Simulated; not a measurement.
# K on Rh(111): change of the work function, part 2 of 4

Aim: the work function of Rh(111) at several coverages of K (fcc site), and the dipole that each adsorbate carries.

Plane-wave DFT, PBE, built-in PAW.

So far, work function, upper face (eV): step 2 (the clean slab) 5.17.

**3. Adsorbate added, k-mesh 4×4×1, coverage 0.111 ML**

System of this step: KRh36 (K/Rh(111)). The cell holds 37 atoms: 36 Rh and 1 K. Cell: a = 8.061 Å, b = 8.061 Å, c = 27.771 Å, α = 90.0°, β = 90.0°, γ = 60.0°. Vacuum lies along c.

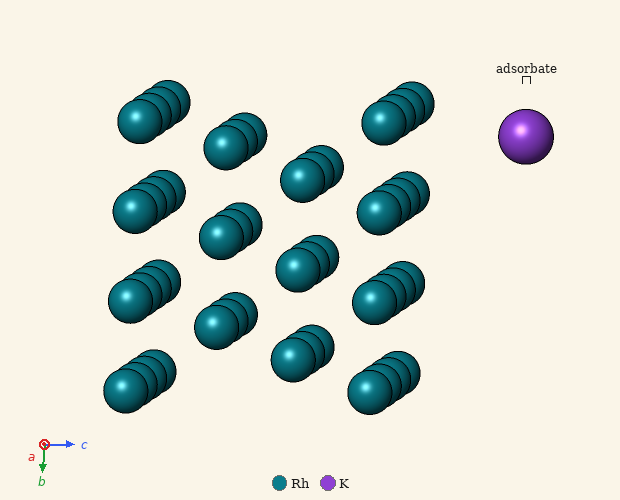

The cell of this step (rhodium blue, potassium purple). Some periodic images of atoms are drawn too.

The clean slab as it ended is repeated in the plane and the adsorbate is set on one face; the cell's size fixes the coverage, and the k-mesh shrinks with it to keep the sampling density about even. Adsorbate and upper layers relax, since the dipole depends on the height.

input.yaml

```yaml
crystal:
  lattice:
    - [8.0610173054, -1.0e-10, 0.0]
    - [4.0305086528, 6.9810457668, 0.0]
    - [0.0, 0.0, 27.7707927341]
  atoms:
    - { symbol: Rh, position: [0.0, 0.0, 0.324081494] }
    - { symbol: Rh, position: [0.1111111111, 0.1111111111, 0.4030828766] }
    - { symbol: Rh, position: [0.2222222222, 0.2222222222, 0.4819483614] }
    - { symbol: Rh, position: [0.0, 0.0, 0.5607981962] }
    - { symbol: Rh, position: [0.0, 0.3333333333, 0.324081494] }
    - { symbol: Rh, position: [0.1111111111, 0.4444444444, 0.4030828766] }
    - { symbol: Rh, position: [0.2222222222, 0.5555555556, 0.4819483614] }
    - { symbol: Rh, position: [0.0, 0.3333333333, 0.5607981962] }
    - { symbol: Rh, position: [0.0, 0.6666666667, 0.324081494] }
    - { symbol: Rh, position: [0.1111111111, 0.7777777778, 0.4030828766] }
    - { symbol: Rh, position: [0.2222222222, 0.8888888889, 0.4819483614] }
    - { symbol: Rh, position: [0.0, 0.6666666667, 0.5607981962] }
    - { symbol: Rh, position: [0.3333333333, 0.0, 0.324081494] }
    - { symbol: Rh, position: [0.4444444444, 0.1111111111, 0.4030828766] }
    - { symbol: Rh, position: [0.5555555556, 0.2222222222, 0.4819483614] }
    - { symbol: Rh, position: [0.3333333333, 0.0, 0.5607981962] }
    - { symbol: Rh, position: [0.3333333333, 0.3333333333, 0.324081494] }
    - { symbol: Rh, position: [0.4444444444, 0.4444444444, 0.4030828766] }
    - { symbol: Rh, position: [0.5555555556, 0.5555555556, 0.4819483614] }
    - { symbol: Rh, position: [0.3333333333, 0.3333333333, 0.5607981962] }
    - { symbol: Rh, position: [0.3333333333, 0.6666666667, 0.324081494] }
    - { symbol: Rh, position: [0.4444444444, 0.7777777778, 0.4030828766] }
    - { symbol: Rh, position: [0.5555555556, 0.8888888889, 0.4819483614] }
    - { symbol: Rh, position: [0.3333333333, 0.6666666667, 0.5607981962] }
    - { symbol: Rh, position: [0.6666666667, 0.0, 0.324081494] }
    - { symbol: Rh, position: [0.7777777778, 0.1111111111, 0.4030828766] }
    - { symbol: Rh, position: [0.8888888889, 0.2222222222, 0.4819483614] }
    - { symbol: Rh, position: [0.6666666667, 0.0, 0.5607981962] }
    - { symbol: Rh, position: [0.6666666667, 0.3333333333, 0.324081494] }
    - { symbol: Rh, position: [0.7777777778, 0.4444444444, 0.4030828766] }
    - { symbol: Rh, position: [0.8888888889, 0.5555555556, 0.4819483614] }
    - { symbol: Rh, position: [0.6666666667, 0.3333333333, 0.5607981962] }
    - { symbol: Rh, position: [0.6666666667, 0.6666666667, 0.324081494] }
    - { symbol: Rh, position: [0.7777777778, 0.7777777778, 0.4030828766] }
    - { symbol: Rh, position: [0.8888888889, 0.8888888889, 0.4819483614] }
    - { symbol: Rh, position: [0.6666666667, 0.6666666667, 0.5607981962] }
    - { symbol: K, position: [0.1111111111, 0.1111111111, 0.675918506] }
kpoints:
  mp_grid: { grid: [4, 4, 1] }
hamiltonian:
  xc: pbe
scf:
  occupations: { method: fermi_dirac, width: 0.1 }
  convergence: { dr2_threshold: 1.0e-08 }
efield:
  axis: 3
  dipole_correction: true
  ramp_position: 0.97
  ramp_width: 0.06
relax:
  f_tol: 0.02
  max_steps: 60
  constraints:
    - { sites: [0, 1, 4, 5, 8, 9, 12, 13, 16, 17, 20, 21, 24, 25, 28, 29, 32, 33] }
output:
  write_potential: true
  write_density: true
  volumetric_format: npy
```

Launch:

```sh
> dft run input.yaml --threads 4 --pin off --max-ram 16384MiB --backend cpu --events-out ev --progress --plain --runs-dir out
```

Numbers of over 12 decimals in the logs are rounded to 6 here.

The program printed:

```text
[...]
Crystal: 37 atoms, lattice volume = 1562.783 Å³
Basis set: ecut = 420 eV, 30615 PW (Γ), exchange–correlation on 108×108×384 points (8 copies of the dense FFT grid, shifted against one another)
Bands: 373, of which v1, the nominal top of the filled ones, is band 311 counted from 1 (310 counted from 0)
Symmetry: 6 space group operations
[...]
k-points: 4 of 16 (time reversal used)
[...]
SCF iter   1: F=—  HF=-232029.676218 eV  |F-HF|=—  |Δ(HF+E_count)|=         —  Δρ=6.48e-3  dr2=6.65e0  ethr=1.77e-3  p=1.165 e·Å  D=1.35e-1 V/Å  ΔV_dip=-3.75 eV  dr2_dipole=2.01e0  V_vac-E_F(+/−)=1.27/5.02 eV  ⟨swp⟩=7.5  Hψ=6487  notcnv=0  defer=31
[...]
SCF iter  10: F=-232029.627889 eV  HF=-232029.627889 eV  |F-HF|=3.29e-8  |Δ(HF+E_count)|=   6.82e-8  Δρ=4.42e-7  dr2=4.38e-9  ethr=1.61e-12  p=1.121 e·Å  D=1.30e-1 V/Å  ΔV_dip=-3.60 eV  dr2_dipole=1.96e-10  V_vac-E_F(+/−)=1.57/5.18 eV  ⟨swp⟩=9.0  Hψ=9976  notcnv=0
SCF 1 converged in 10 iterations: F = -232029.627889 eV  dr2 = 4.38e-9
[...]
relax step   1: F+E_penalty+E_count = -232029.62788944 eV  Δ(F+E_penalty+E_count) = +0.000e0 eV  max|allowed force component| = 6.879e-1 eV/Å  Δτ_max = 0.0000 Å  (10 SCF iters, accepted)
[...]
SCF iter   9: F=-232029.704099 eV  HF=-232029.704099 eV  |F-HF|=1.91e-8  |Δ(HF+E_count)|=   8.68e-8  Δρ=5.06e-7  dr2=8.00e-9  ethr=1.61e-12  p=1.067 e·Å  D=1.24e-1 V/Å  ΔV_dip=-3.43 eV  dr2_dipole=1.77e-11  V_vac-E_F(+/−)=1.75/5.18 eV  ⟨swp⟩=8.0  Hψ=10859  notcnv=0
SCF 2 converged in 9 iterations: F = -232029.704099 eV  dr2 = 8.00e-9
[...]
relax step   2: F+E_penalty+E_count = -232029.70409912 eV  Δ(F+E_penalty+E_count) = -7.621e-2 eV  max|allowed force component| = 5.168e-1 eV/Å  Δτ_max = 0.1234 Å  (9 SCF iters, accepted)
SCF iter   1: F=—  HF=-232029.769019 eV  |F-HF|=—  |Δ(HF+E_count)|=         —  Δρ=2.18e-3  dr2=4.53e-1  ethr=1.26e-3  p=1.067 e·Å  D=1.24e-1 V/Å  ΔV_dip=-3.43 eV  dr2_dipole=1.34e-1  V_vac-E_F(+/−)=1.76/5.19 eV  ⟨swp⟩=5.0  Hψ=2883  notcnv=0  defer=56
[...]
SCF iter   9: F=-232029.768331 eV  HF=-232029.768331 eV  |F-HF|=3.77e-8  |Δ(HF+E_count)|=   3.47e-7  Δρ=5.84e-7  dr2=7.55e-9  ethr=1.61e-12  p=0.972 e·Å  D=1.13e-1 V/Å  ΔV_dip=-3.13 eV  dr2_dipole=5.47e-11  V_vac-E_F(+/−)=2.05/5.18 eV  ⟨swp⟩=8.0  Hψ=10728  notcnv=0
SCF 3 converged in 9 iterations: F = -232029.768331 eV  dr2 = 7.55e-9
[...]
relax step   3: F+E_penalty+E_count = -232029.76833100 eV  Δ(F+E_penalty+E_count) = -6.423e-2 eV  max|allowed force component| = 8.813e-2 eV/Å  Δτ_max = 0.1955 Å  (9 SCF iters, accepted)
[...]
relax step   4: F+E_penalty+E_count = -232029.77036891 eV  Δ(F+E_penalty+E_count) = -2.038e-3 eV  max|allowed force component| = 2.655e-2 eV/Å  Δτ_max = 0.0530 Å  (9 SCF iters, accepted)
SCF iter   1: F=—  HF=-232029.767055 eV  |F-HF|=—  |Δ(HF+E_count)|=         —  Δρ=2.00e-4  dr2=5.40e-4  ethr=6.80e-7  p=0.949 e·Å  D=1.10e-1 V/Å  ΔV_dip=-3.05 eV  dr2_dipole=4.16e-6  V_vac-E_F(+/−)=2.13/5.18 eV  ⟨swp⟩=3.0  Hψ=3247  notcnv=0  defer=66
[...]
SCF iter   7: F=-232029.770553 eV  HF=-232029.770553 eV  |F-HF|=1.79e-8  |Δ(HF+E_count)|=   4.98e-8  Δρ=5.20e-7  dr2=3.67e-9  ethr=1.61e-12  p=0.955 e·Å  D=1.11e-1 V/Å  ΔV_dip=-3.07 eV  dr2_dipole=2.88e-10  V_vac-E_F(+/−)=2.11/5.18 eV  ⟨swp⟩=8.5  Hψ=11222  notcnv=0
SCF 5 converged in 7 iterations: F = -232029.770553 eV  dr2 = 3.67e-9
relax step   5: F+E_penalty+E_count = -232029.77055306 eV  Δ(F+E_penalty+E_count) = -1.842e-4 eV  max|allowed force component| = 2.704e-3 eV/Å  Δτ_max = 0.0131 Å  (7 SCF iters, accepted)
NSCF: frozen V_eff on 4 k-points
[...]
WARN: The input density's exchange-correlation potential varies sharply where the density is thin. Do not read a vacuum level from v_tot or v_xc, or from such a field of the output density. On a cell that repeats whose density bears no net charge and no dipole along the vacuum's axis use v_es (v_loc + v_h of the components); under efield.dipole_correction with no amplitude use v_es + v_field, which holds any external [...]
SCF converged after 7 iterations
Free energy (F): -232029.770553 eV
[...]
Internal energy: -232027.847530 eV  (E = F + TS)
E sigma→0 (E₀):  -232028.809042 eV
Entropy (-TS):   -1.923023 eV (-51.974 meV/atom)
Fermi energy:    4.798109 eV
Dipole field:    D = 0.110554 V/Å  (p = 0.954801 e·Å, saw-weighted, corrected)
Work function:   Φ+ = 2.1110 eV   Φ− = 5.1812 eV
[...]
--- Forces (eV/Å), atoms counted from 1 ---
  atom   1  Rh    -0.00448927    -0.00259188     0.04385267
  atom   2  Rh     0.00000000     0.00000000    -0.01818197
  atom   3  Rh     0.00032885     0.00018986     0.00044183
  atom   4  Rh    -0.00096046    -0.00055452    -0.00270426
  atom   5  Rh     0.00000000     0.00518376     0.04385267
  atom   6  Rh     0.01158981     0.00611305    -0.04519519
  atom   7  Rh    -0.00011109     0.00006414     0.00118350
  atom   8  Rh     0.00000000     0.00110904    -0.00270426
  atom   9  Rh    -0.00460074     0.00265624     0.04432333
  atom  10  Rh     0.00050085    -0.01309359    -0.04519519
  atom  11  Rh    -0.00000000    -0.00037972     0.00044183
  atom  12  Rh    -0.00008753     0.00005053    -0.00143691
  atom  13  Rh     0.00448927    -0.00259188     0.04385267
  atom  14  Rh     0.01108896     0.00698054    -0.04519519
  atom  15  Rh    -0.00000000    -0.00012827     0.00118350
  atom  16  Rh     0.00096046    -0.00055452    -0.00270426
  atom  17  Rh     0.00124251     0.00071736     0.03908782
  atom  18  Rh     0.00000000     0.00000000     0.00654289
  atom  19  Rh     0.00011109     0.00006414     0.00118350
  atom  20  Rh     0.00014591     0.00008424    -0.00203398
  atom  21  Rh    -0.00000000    -0.00143472     0.03908782
  atom  22  Rh    -0.00050085    -0.01309359    -0.04519519
  atom  23  Rh     0.00070752    -0.00040849     0.00100183
  atom  24  Rh    -0.00000000    -0.00016848    -0.00203398
  atom  25  Rh    -0.00000000    -0.00531248     0.04432333
  atom  26  Rh    -0.01108896     0.00698054    -0.04519519
  atom  27  Rh    -0.00032885     0.00018986     0.00044183
  atom  28  Rh    -0.00000000    -0.00010107    -0.00143691
  atom  29  Rh    -0.00124251     0.00071736     0.03908782
  atom  30  Rh    -0.01158981     0.00611305    -0.04519519
  atom  31  Rh     0.00000000     0.00081698     0.00100183
  atom  32  Rh    -0.00014591     0.00008424    -0.00203398
  atom  33  Rh     0.00460074     0.00265624     0.04432333
  atom  34  Rh     0.00000000     0.00000000    -0.08606964
  atom  35  Rh    -0.00070752    -0.00040849     0.00100183
  atom  36  Rh     0.00008753     0.00005053    -0.00143691
  atom  37  K      0.00000000    -0.00000000    -0.00214541
  max |Σ_I F_I| component: 1.22e-4 eV/Å
--- Band table (eV) ---
  k-point 0: bands = [... 307 lower, 4.7107, 4.7107, 4.7107, 4.7690, 4.7700, 4.7700, 4.7738, 4.7738, ... 58 higher]
  k-point 1: bands = [... 307 lower, 4.7559, 4.7613, 4.7725, 4.7980, 4.8307, 4.8992, 4.9045, 4.9333, ... 58 higher]
  k-point 2: bands = [... 307 lower, 4.6331, 4.7850, 4.7879, 4.9303, 4.9339, 4.9496, 4.9502, 4.9676, ... 58 higher]
  k-point 3: bands = [... 307 lower, 4.6398, 4.8053, 4.8394, 4.8503, 4.9188, 4.9473, 4.9510, 5.0259, ... 58 higher]
--- Relaxed structure (5 steps of the walk, 5 accepted, 0 SCFs on fresh bases) ---
  F+E_penalty+E_count = -232029.77055306 eV   max|allowed force component| = 2.704e-3 eV/Å
  atoms:
    - { symbol: Rh, position: [1.1111113280699722e-11, 1.1111113280699718e-11, 0.324081494] }
    - { symbol: Rh, position: [0.111111, 0.111111, 0.4030828766] }
    - { symbol: Rh, position: [0.222300, 0.222300, 0.481997] }
    - { symbol: Rh, position: [-0.000719017, -0.000719017, 0.560578] }
    - { symbol: Rh, position: [1.1111112030448567e-11, 0.333333, 0.324081494] }
    - { symbol: Rh, position: [0.111111, 0.444444, 0.4030828766] }
    - { symbol: Rh, position: [0.222310, 0.555512, 0.482252] }
    - { symbol: Rh, position: [-0.000719017, 0.334771, 0.560578] }
    - { symbol: Rh, position: [-2.2222224060897133e-11, 0.666667, 0.324081494] }
    - { symbol: Rh, position: [0.111111, 0.777778, 0.4030828766] }
    - { symbol: Rh, position: [0.222300, 0.888733, 0.481997] }
    - { symbol: Rh, position: [2.0098611678176503e-5, 0.666657, 0.561272] }
    - { symbol: Rh, position: [0.333333, 1.1111113280699718e-11, 0.324081494] }
    - { symbol: Rh, position: [0.444444, 0.111111, 0.4030828766] }
    - { symbol: Rh, position: [0.555512, 0.222310, 0.482252] }
    - { symbol: Rh, position: [0.334771, -0.000719017, 0.560578] }
    - { symbol: Rh, position: [0.333333, 0.333333, 0.324081494] }
    - { symbol: Rh, position: [0.444444, 0.444444, 0.4030828766] }
    - { symbol: Rh, position: [0.555512, 0.555512, 0.482252] }
    - { symbol: Rh, position: [0.333131, 0.333131, 0.561450] }
    - { symbol: Rh, position: [0.333333, 0.666667, 0.324081494] }
    - { symbol: Rh, position: [0.444444, 0.777778, 0.4030828766] }
    - { symbol: Rh, position: [0.556047, 0.888643, 0.481940] }
    - { symbol: Rh, position: [0.333131, 0.667072, 0.561450] }
    - { symbol: Rh, position: [0.666667, -2.2222204306928896e-11, 0.324081494] }
    - { symbol: Rh, position: [0.777778, 0.111111, 0.4030828766] }
    - { symbol: Rh, position: [0.888733, 0.222300, 0.481997] }
    - { symbol: Rh, position: [0.666657, 2.0098611678164584e-5, 0.561272] }
    - { symbol: Rh, position: [0.666667, 0.333333, 0.324081494] }
    - { symbol: Rh, position: [0.777778, 0.444444, 0.4030828766] }
    - { symbol: Rh, position: [0.888643, 0.556047, 0.481940] }
    - { symbol: Rh, position: [0.667072, 0.333131, 0.561450] }
    - { symbol: Rh, position: [0.666667, 0.666667, 0.324081494] }
    - { symbol: Rh, position: [0.777778, 0.777778, 0.4030828766] }
    - { symbol: Rh, position: [0.888643, 0.888643, 0.481940] }
    - { symbol: Rh, position: [0.666657, 0.666657, 0.561272] }
    - { symbol: K, position: [0.111111, 0.111111, 0.662998] }
```

Elapsed: 10 min, on 4 threads of Arm Neoverse V1, shared host; peak memory 9.7 GiB; 30 min of CPU time.

The steps of the relaxation:

```tsv
step	energy less that of the first step (eV)	largest force component (eV/Å)
1	0.0000	0.6879
2	-0.0762	0.5168
3	-0.1404	0.0881
4	-0.1425	0.0266
5	-0.1427	0.0027
```

Forces are held to the 6 operations that the run works with; a distortion that breaks them can't arise in this run.

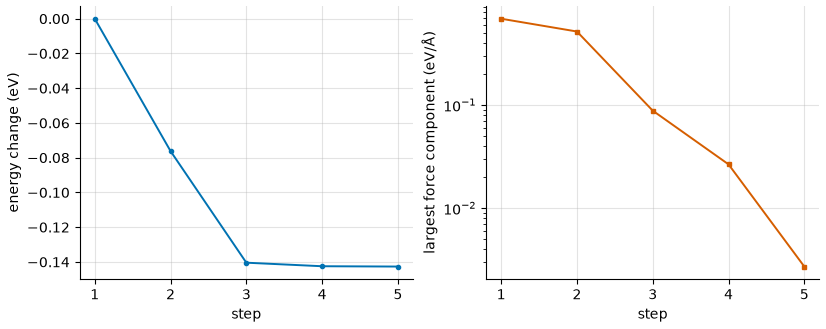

Energy and largest force along the relaxation.

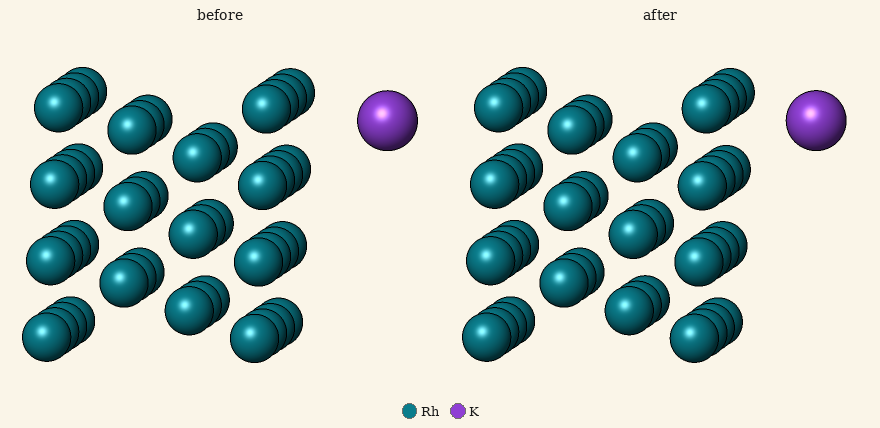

Before and after, at one scale.

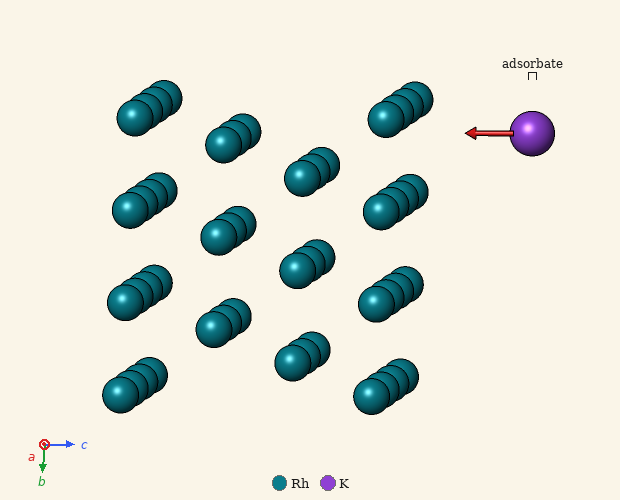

Displacements in the relaxation, exaggerated; the longest in the cell stands for 0.36 Å. Some periodic images of atoms are drawn too.

The atoms that moved most (Å):

```tsv
atom	dx	dy	dz	length
K37	0.000	0.000	-0.359	0.359
Rh32	0.002	-0.001	0.018	0.018
Rh20	-0.002	-0.001	0.018	0.018
Rh24	0.000	0.003	0.018	0.018
Rh12	0.000	0.000	0.013	0.013
Rh28	0.000	0.000	0.013	0.013
Rh36	0.000	0.000	0.013	0.013
Rh4	-0.009	-0.005	-0.006	0.012
```

Final coordinates:

```xyz
37
Lattice="8.0610 0.0000 0.0000 4.0305 6.9810 0.0000 0.0000 0.0000 27.7708" Properties=species:S:1:pos:R:3
Rh    0.0000    0.0000    9.0000
Rh    1.3435    0.7757   11.1939
Rh    2.6879    1.5519   13.3854
Rh   -0.0087   -0.0050   15.5677
Rh    1.3435    2.3270    9.0000
Rh    2.6870    3.1027   11.1939
Rh    4.0310    3.8781   13.3925
Rh    1.3435    2.3371   15.5677
Rh    2.6870    4.6540    9.0000
Rh    4.0305    5.4297   11.1939
Rh    5.3740    6.2043   13.3854
Rh    2.6871    4.6540   15.5870
Rh    2.6870    0.0000    9.0000
Rh    4.0305    0.7757   11.1939
Rh    5.3740    1.5520   13.3925
Rh    2.6957   -0.0050   15.5677
Rh    4.0305    2.3270    9.0000
Rh    5.3740    3.1027   11.1939
Rh    6.7170    3.8781   13.3925
Rh    4.0281    2.3256   15.5919
Rh    5.3740    4.6540    9.0000
Rh    6.7175    5.4297   11.1939
Rh    8.0640    6.2037   13.3839
Rh    5.3740    4.6569   15.5919
Rh    5.3740    0.0000    9.0000
Rh    6.7175    0.7757   11.1939
Rh    8.0601    1.5519   13.3854
Rh    5.3740    0.0001   15.5870
Rh    6.7175    2.3270    9.0000
Rh    8.0610    3.1027   11.1939
Rh    9.4045    3.8818   13.3839
Rh    6.7200    2.3256   15.5919
Rh    8.0610    4.6540    9.0000
Rh    9.4045    5.4297   11.1939
Rh   10.7451    6.2037   13.3839
Rh    8.0609    4.6540   15.5870
K     1.3435    0.7757   18.4120
```

This step gave:

* energy at zero smearing: -232028.8090 eV
* work function, upper face: 2.111 eV
* work function, lower face: 5.181 eV
* dipole along the normal: 0.9548 e·Å
* step between the vacuum levels: -3.070 eV

Running mean over 2.194 Å of the planar mean; the ramp of the sawtooth is left out. The electron's electrostatic potential energy less the Fermi level by z:

```tsv
z (Å)	electron's electrostatic potential energy less the Fermi level (eV)
4	5.18
6	5.11
8	-5.56
10	-13.1
12	-13.3
14	-13.1
16	-11.6
18	2.13
20	1.96
22	2.11
24	2.11
```

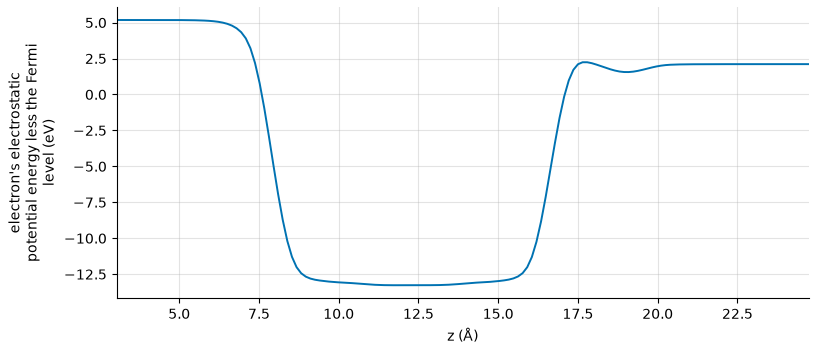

Electron's electrostatic potential energy less the Fermi level, plotted against z.

The relaxation took 5 steps and lowered the energy by 0.14 eV; the largest force on the free atoms ends at 0.0027 eV/Å.

The covered face has 2.11 eV, -3.06 eV against the clean one; the bare back face has moved by +0.01 eV, a measure of how thin the slab is.

(Continued in part 3 of 4.)

[Logs are printed without paths, hosts, clocks, repeated set-up lines and the standing remarks that a program may print on its own settings, such as how far it seeks lower states.]

[Hosts, paths, dates, database ids (printed as entryN), source tags and the programs' standing remarks are cut or masked in the printed files.]

[Maps of the electrostatic potential energy from the program leave out the sawtooth potential of an applied field or a dipole correction, so their vacuum need not be flat; planar profiles and work functions include it.]
